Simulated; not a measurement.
**Single-point calculation, with input and output: Al5P4**

System: Al5P4 (slab, 9 atoms in the cell).
Method: DFT, PBE, dispersion d3bj, plane waves, PAW, PAW set soft_1.

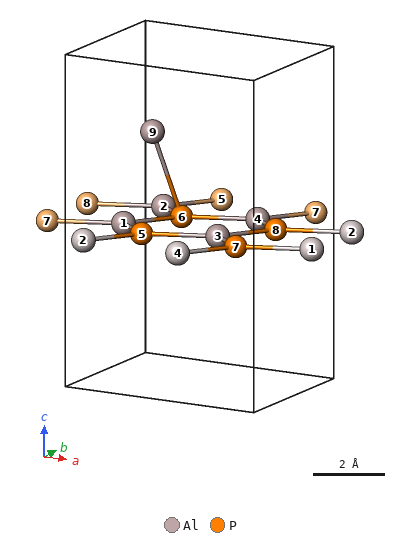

**Figure 1.** The structure (ball-and-stick view of the cell of the calculation, with the vacuum cut short, seen slightly off an axis; neighbours outside the cell are drawn fainter; atoms are numbered from 1 in the order of the input). An atom can appear more than once, as a periodic image.

## Input file
```yaml
crystal:
  lattice:
    - [7.8526112915, -1.0e-10, 0.0]
    - [-3.9263056457, 6.8005608646, 0.0]
    - [0.0, 0.0, 15.5087508995]
  atoms:
    - { symbol: Al, position: [0.1666666667, 0.3333333333, 0.2584831574] }
    - { symbol: Al, position: [0.1666666667, 0.8333333333, 0.2584831574] }
    - { symbol: Al, position: [0.6666666666, 0.3333333333, 0.2584831574] }
    - { symbol: Al, position: [0.6666666666, 0.8333333333, 0.2584831574] }
    - { symbol: P, position: [0.3333333333, 0.1666666667, 0.2579189018] }
    - { symbol: P, position: [0.3333333333, 0.6666666667, 0.2579189018] }
    - { symbol: P, position: [0.8333333333, 0.1666666667, 0.2579189018] }
    - { symbol: P, position: [0.8333333333, 0.6666666667, 0.2579189018] }
    - { symbol: Al, position: [0.25, 0.5, 0.4218785319], spin: 1.0 }
basis:
  ecutwfc: 420
kpoints:
  mp_grid: { grid: [6, 6, 1] }
hamiltonian:
  xc: pbe
  pseudopotentials: { kind: paw, paw: { folder: soft_1 } }
  dispersion: d3bj
scf:
  occupations: { method: gaussian, width: 0.05 }
  max_iter: 60
output:
  forces: true
  eigenvalues: true
magnetization:
  spin_polarized: true
efield:
  axis: 3
  dipole_corrections: true
  ramp_width: 0.04
```

Command:
```bash
dft run input.yaml --threads 1 --pin off --max-ram 3072MiB --backend cpu --events-out ev --progress --plain --runs-dir out
```

## Output
```
Error: YAML parse error: error: line 34 column 3: unknown field `dipole_corrections`, expected one of axis, amplitude, dipole_correction, ramp_position, ramp_width
  --> <input>:34:3
   |
32 | efield:
33 |   axis: 3
34 |   dipole_corrections: true
   |   ^ unknown field `dipole_corrections`, expected one of axis, amplitude, dipole_correction, ramp_position, ramp_width
35 |   ramp_width: 0.04
   |
```

## Outcome

- outcome: refused by the program
- hardware: 1 thread of Arm Neoverse V2, 24 GiB of memory available, shared host

## Diagnosis

This input holds a deliberate fault: a misspelt key (`efield.dipole_correction`). The program refused the input: “YAML parse error: error: line 34 column 3: unknown field `dipole_corrections`, expected one of axis, amplitude, dipole_correction, ramp_position, ramp_width --> <input>:34:3 | 32 | efield: 33 | axis: 3 34 | dipole_corrections: true | ^ unknown field `dipole_corrections`, expected one of axis, amplitude, …”

Timing: the run behind this (9 atoms in its input) lasted 0.02 s of wall time on one thread of Arm Neoverse V2. The machine was shared, so the time is rough. The program was a development build.
